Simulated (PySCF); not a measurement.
## Electronic structure of C$_{7}$H$_{11}$FOSi in real space

```xyz
21

C     4.9421    0.0937    0.8599
C     3.8894   -0.0615    0.2976
Si    2.3220   -0.2935   -0.6300
C     1.0613   -1.4054    0.2624
F     0.2278   -2.2116   -0.4699
C     0.7113    0.0994    0.3002
O    -0.3422    0.5649   -0.4827
C    -1.5954    0.6933    0.1788
C    -2.5157    1.4217   -0.7941
C    -2.1867   -0.6521    0.5952
H     5.8539    0.2258    1.3682
H     2.3046   -0.2633   -2.0749
H     1.2474   -1.8799    1.2228
H     0.7221    0.5290    1.3052
H    -1.4447    1.3129    1.0822
H    -2.0675    2.3660   -1.0920
H    -2.6608    0.8110   -1.6814
H    -3.4783    1.6119   -0.3277
H    -2.2820   -1.2987   -0.2735
H    -1.5500   -1.1464    1.3251
H    -3.1676   -0.5003    1.0387
```

Geometry: GFN2-xTB.

Computed with PBE0/pcSseg-1, SCF density, gas phase, non-relativistic (PySCF).

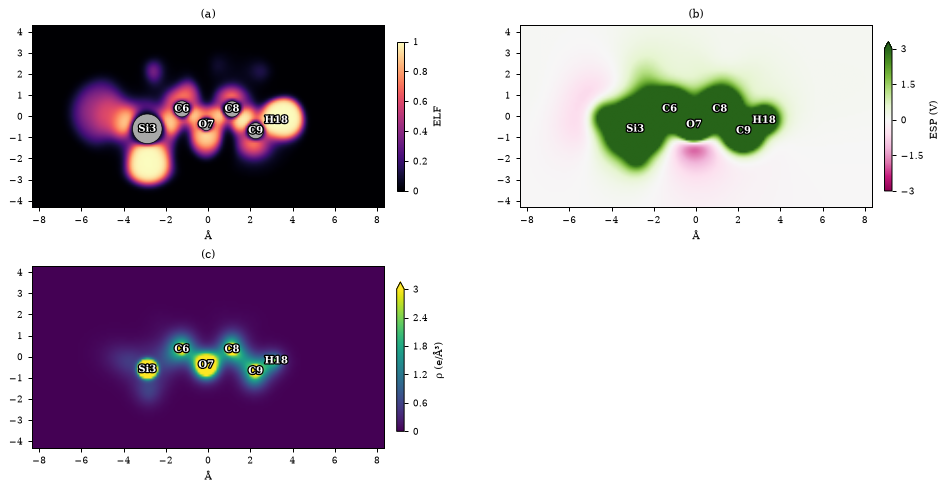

Figure 1. (a) ELF; (b) electrostatic potential; (c) total electron density on the plane of atoms O7, C8 and C9. Grey discs cover the atomic cores in the ELF map.

Read the bonding off the picture.

The plane passes through Si, C, O and H nuclei.
C–O (1.39 Å): ρ is about 2.1 e/Å³ halfway, with its minimum of 1.9 e/Å³ about 0.5 Å from C; the ELF peaks at about 0.90 between the atoms (a shared but strongly polarised pair).
C–Si (1.90 Å): the density is about 0.84 e/Å³ at the midpoint; the ELF peaks at about 0.90 between the atoms (a shared electron pair).
The ELF also peaks beside O7, away from the bonds: lone-pair regions.
In this plane, outside the dense part of the molecule, the potential is most negative (−1.9 V) near O7.

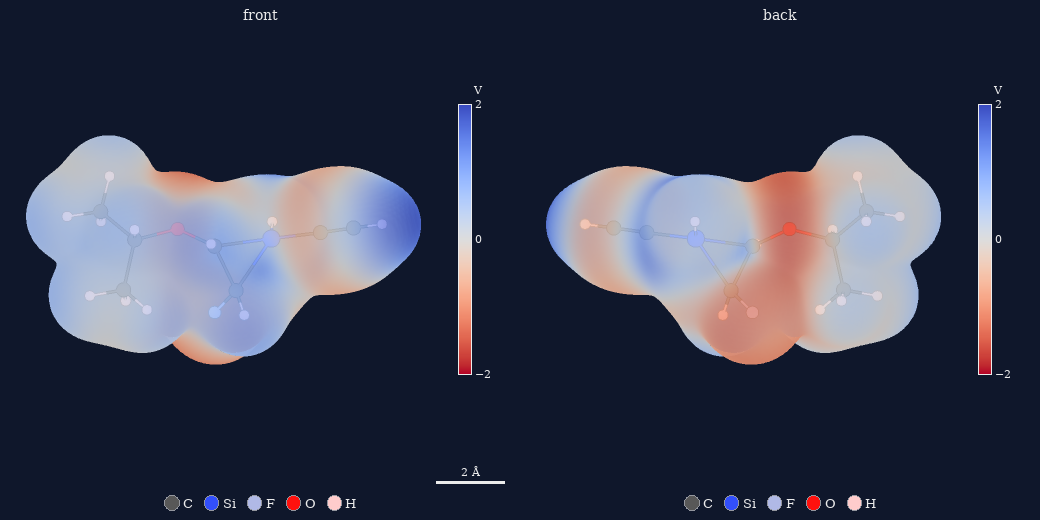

Figure 2. The molecular electrostatic potential painted on the density surface at 0.002 e/bohr³, seen from the front and from behind; red is negative and blue positive.

Where is the surface potential most negative and most positive?

The most negative region (about −1.4 V, or −32 kcal/mol for a unit charge) lies over O7, the most positive (about +1.8 V, or +42 kcal/mol for a unit charge) over H11. O7 is a likely acceptor of a hydrogen bond.

How polar is the molecule by this calculation?

Its dipole moment is 2.07 D.

Timing: the PBE0/pcSseg-1 NMR shielding run behind this (21 atoms in its input) took 1.9 min on one thread of Arm Neoverse N1, with a peak memory of 1 GiB. The host was shared with other jobs.
